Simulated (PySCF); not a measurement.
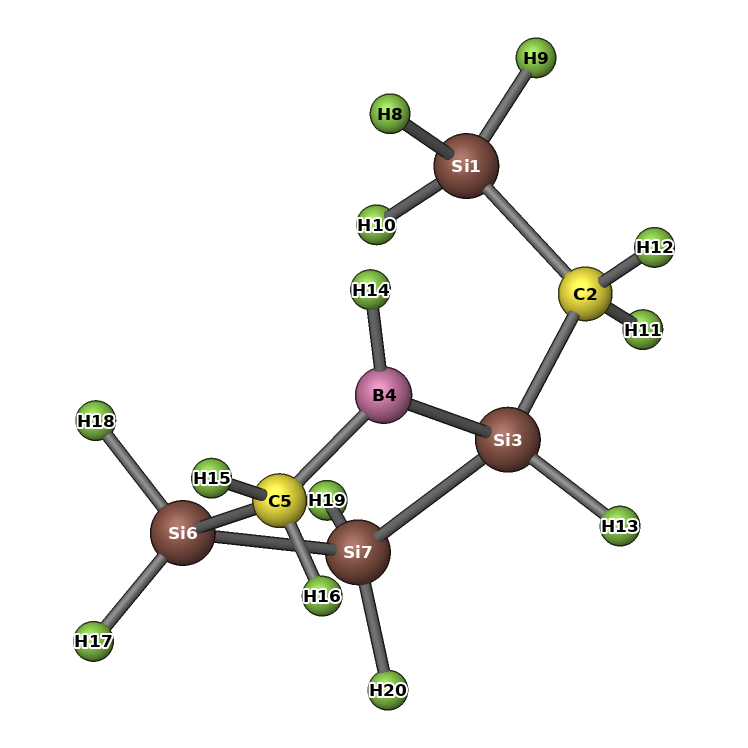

The questions are on isotropic NMR shieldings of the H atoms. Computed geometry: GFN2-xTB optimisation. No frequency run is at hand to confirm it as a minimum. Level of theory: GIAO PBE0/pcSseg-1 NMR shielding, non-relativistic, gas phase (PySCF 2.14.0).

Which H atom is the most shielded (lowest chemical shift)?

Answer. H11 (31.84 ppm).

Which H atom is the least shielded (highest chemical shift)?

Answer. H14 (21.29 ppm).

How wide is the range of H shifts?

Answer. 10.55 ppm.

Give the isotropic NMR shieldings of the H atoms atom by atom.

```csv
atom,σ (ppm)
H8,27.79
H9,27.63
H10,27.89
H11,31.84
H12,31.57
H13,26.83
H14,21.29
H15,29.09
H16,29.60
H17,27.22
H18,27.67
H19,28.14
H20,27.96
```

The geometry is semi-empirical. Around B, Si such bond lengths and angles can be off by a tenth of an ångström or more and by several degrees, and values that hang on the shape move with them.

The PBE0/pcSseg-1 NMR shielding run behind this (20 atoms in its input) took 1.9 min of wall time on one thread of Intel Xeon at 2.5 GHz, with a peak memory of 0.88 GiB. The host was shared with other jobs, which can slow a run.
